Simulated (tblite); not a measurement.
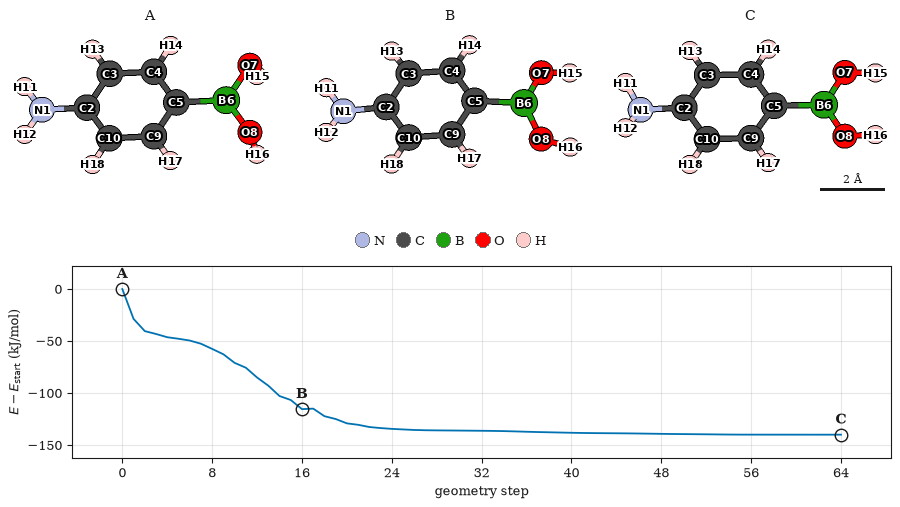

Frames of a relaxation of C$_{6}$H$_{8}$BNO$_{2}$, marked on the history of the run. Style: ball-and-stick. Shown at a tilt.

These are results of GFN2-xTB geometry optimisation, gas phase in tblite, not measurements. 

Question: What happens along the run?

Answer: After 64 geometry steps the energy has fallen by 139.9 kJ/mol. The largest moves after the best rigid fit, 0.93 Å, are those of H15 and H16. Largest moves by element: H 0.93 Å, O 0.36 Å, B 0.28 Å, C 0.20 Å, N 0.05 Å. Some distances before and after: B6–O7 1.465 → 1.362 Å, N1–H11 1.051 → 1.007 Å, O7–H15 0.994 → 0.958 Å, N1–C2 1.416 → 1.380 Å. Bond angles that change, for instance: B6–O8–H16 104.3° → 116.6°, B6–O7–H15 105.1° → 116.6°, C2–N1–H11 121.4° → 116.4°. Among other motions, torsion angles change about B6–O8 by about 90°, B6–O7 by about 90°. Cost: 0.39 s on 1 thread of Intel(R) Xeon(R) 6975P-C, on a shared host. From step 0 to 16: H16 moves most (0.52 Å), energy −115.4 kJ/mol. From step 16 to 64: H15 moves most (0.48 Å), energy −24.5 kJ/mol.

```json
{"step": "0", "E − E(0), kJ/mol": "0.00"}
{"step": "1", "E − E(0), kJ/mol": "-28.66"}
{"step": "2", "E − E(0), kJ/mol": "-40.41"}
{"step": "3", "E − E(0), kJ/mol": "-43.17"}
{"step": "4", "E − E(0), kJ/mol": "-46.29"}
{"step": "5", "E − E(0), kJ/mol": "-47.76"}
{"step": "6", "E − E(0), kJ/mol": "-49.46"}
{"step": "7", "E − E(0), kJ/mol": "-52.54"}
{"step": "8", "E − E(0), kJ/mol": "-57.51"}
{"step": "9", "E − E(0), kJ/mol": "-62.67"}
{"step": "10", "E − E(0), kJ/mol": "-70.91"}
{"step": "13", "E − E(0), kJ/mol": "-92.83"}
{"step": "16", "E − E(0), kJ/mol": "-115.38"}
{"step": "19", "E − E(0), kJ/mol": "-124.87"}
{"step": "21", "E − E(0), kJ/mol": "-130.43"}
{"step": "24", "E − E(0), kJ/mol": "-134.34"}
{"step": "27", "E − E(0), kJ/mol": "-135.66"}
{"step": "30", "E − E(0), kJ/mol": "-135.97"}
{"step": "33", "E − E(0), kJ/mol": "-136.30"}
{"step": "36", "E − E(0), kJ/mol": "-137.11"}
{"step": "38", "E − E(0), kJ/mol": "-137.62"}
{"step": "41", "E − E(0), kJ/mol": "-138.28"}
{"step": "44", "E − E(0), kJ/mol": "-138.58"}
{"step": "47", "E − E(0), kJ/mol": "-138.96"}
{"step": "50", "E − E(0), kJ/mol": "-139.37"}
{"step": "53", "E − E(0), kJ/mol": "-139.68"}
{"step": "55", "E − E(0), kJ/mol": "-139.86"}
{"step": "58", "E − E(0), kJ/mol": "-139.89"}
{"step": "61", "E − E(0), kJ/mol": "-139.91"}
{"step": "64", "E − E(0), kJ/mol": "-139.92"}
```
